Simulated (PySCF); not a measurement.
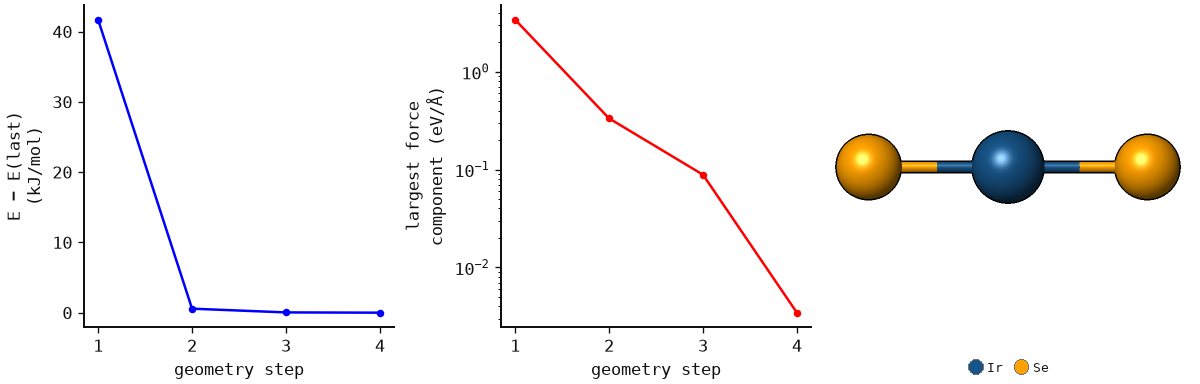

Beside the plot: the molecule at the start.

History of a geometry optimisation. The start has point group D∞h, which is kept. A held symmetry can leave a saddle point.

The run: IrSe2 molecule, multiplicity 6, by UKS-based PBE0, Ir def2-TZVP with ECP60, Se def2-TZVP; non-relativistic Hamiltonian with scalar-relativistic core potentials; density fitting in PySCF.

### How did the optimisation end?

The optimisation met its thresholds at geometry 4, counting the start as the first. The energy fell by about 42 kJ/mol from the first step to the last. The largest force component goes from about 3.4 eV/Å at the start to 3 × 10⁻³ eV/Å at the end.

The PySCF run behind this (3 atoms in its input) took 24 s (wall time) on 8 threads (processor not recorded).
